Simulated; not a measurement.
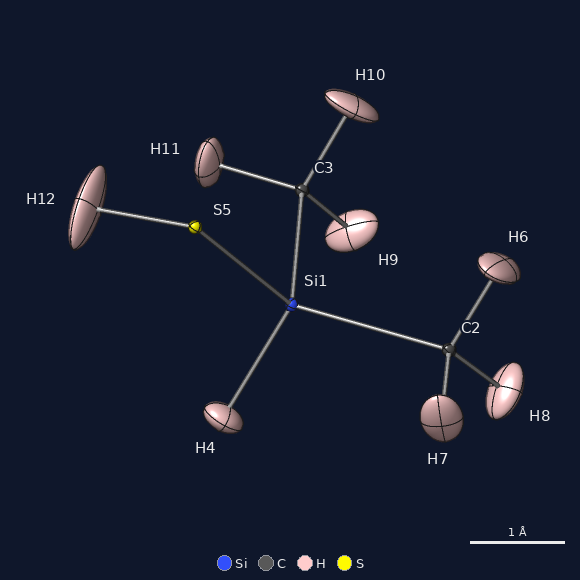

Displacement ellipsoids at the 50 % level, from the internal vibrations of the free molecule (harmonic, no overall translation or rotation; no half-axis is drawn under 0.075 Å). Vibrations computed with RKS PBE0-D4/def2-TZVP. Temperature: 0 K (zero-point motion alone).

Question: Which atom has the largest mean-square displacement?

Answer: H12, with U_eq = 0.0440 Å².

Question: Does H12 move more along its bond or across it?

Answer: Across it: the root-mean-square amplitude is 0.081 Å along the bond and up to 0.316 Å across, since bending and torsion are softer than stretching.

List U_eq and the three principal root-mean-square amplitudes for each kind of atom.

```tsv
atom	U_eq (Å²)	rms amplitudes (Å)
Si1	0.00097	0.028, 0.030, 0.035
C2	0.0020	0.030, 0.046, 0.056
C3	0.0020	0.030, 0.046, 0.056
H4	0.0175	0.092, 0.145, 0.151
S5	0.00066	0.016, 0.027, 0.032
H6	0.0262	0.077, 0.152, 0.223
H7	0.0252	0.083, 0.149, 0.216
H8	0.0255	0.088, 0.149, 0.216
H9	0.0245	0.088, 0.149, 0.209
H10	0.0252	0.076, 0.152, 0.216
H11	0.0244	0.084, 0.150, 0.210
H12	0.0440	0.081, 0.159, 0.316
```

The PBE0-D4/def2-TZVP vibrational analysis behind this (12 atoms in its input) took 2.2 min (wall time) on 4 threads (processor not recorded). The program was a development build.
